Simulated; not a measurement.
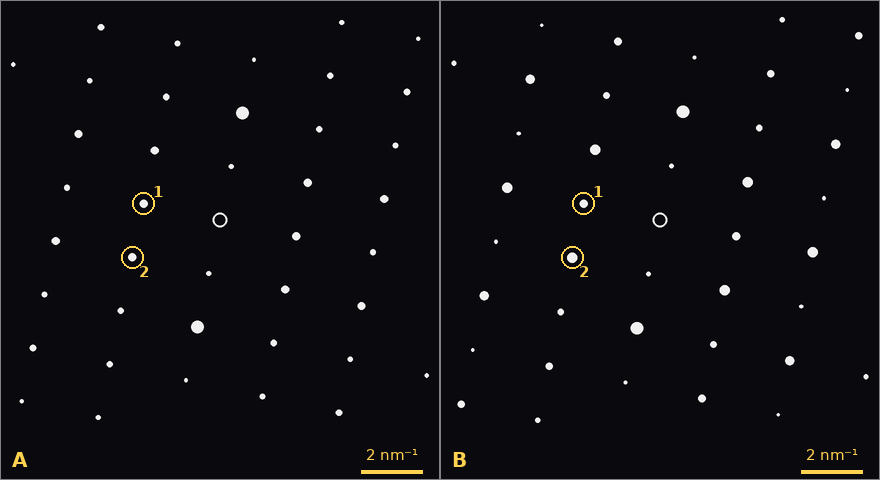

Kinematic electron diffraction patterns (120 kV, B = 0.5 Å², same scale) along [101] of the run's own cell, for the start and the end of one relaxation of SrCaCl3 with DFT, PAW plane waves, r2scan. k mesh 6×6×6. The start is a generated model structure, and the relaxation ends in the nearest stationary point of its symmetry, not necessarily the ground state. Spot 1 is -1 0 1 and spot 2 is -1 -1 1 in both.

Start structure:

```yaml
crystal:
  lattice:
    - [5.42249, 0.00000, 0.00000]
    - [0.00000, 5.42249, 0.00000]
    - [0.00000, 0.00000, 5.45257]
  atoms:
    - { symbol: Sr, position: [0.00000, 0.00000, 0.00000] }
    - { symbol: Ca, position: [0.50000, 0.50000, 0.51200] }
    - { symbol: Cl, position: [0.50000, 0.50000, 0.97400] }
    - { symbol: Cl, position: [0.00000, 0.50000, 0.50000] }
    - { symbol: Cl, position: [0.50000, 0.00000, 0.50000] }
```

Which pattern belongs to the start structure, and which to the relaxed one?

Answer. B is the start: its cell gives d(1) = 3.845 Å, d(2) = 3.136 Å and an angle of 35.3°. The spot positions hardly differ, so the intensities decide: those computed from the start structure match B, and A is the relaxed structure.

Name reflections whose intensity changes strongly on relaxation.

Answer. 2 1 -2 goes from 0.29 to 15 % of the strongest spot; 2 0 -2 goes from 49 to 4.6 % of the strongest spot; 1 -1 -1 goes from 43 to 16 % of the strongest spot.

What did the relaxation do to the structure and the energy?

Answer. The volume changed by +1.0 % to 32.38 Å³ an atom; with the mean shift removed, the atoms moved by up to 0.98 Å relative to the cell; the space group stayed P4mm (No. 99); the free energy fell by 140 meV an atom. Relaxed cell: a = 5.494 Å, b = 5.494 Å, c = 5.364 Å, α = 90.00°, β = 90.00°, γ = 90.00°.

The run behind this (5 atoms in its input) took 9.7 min on 2 threads of Arm Neoverse N1, with a peak memory of 0.79 GiB. Launch command: `dft run input.yaml --threads 2 --pin off --max-ram 2560MiB --backend cpu --events-out ev --progress --plain --runs-dir out`. The host was shared, so the time is rough. The program was a development build.
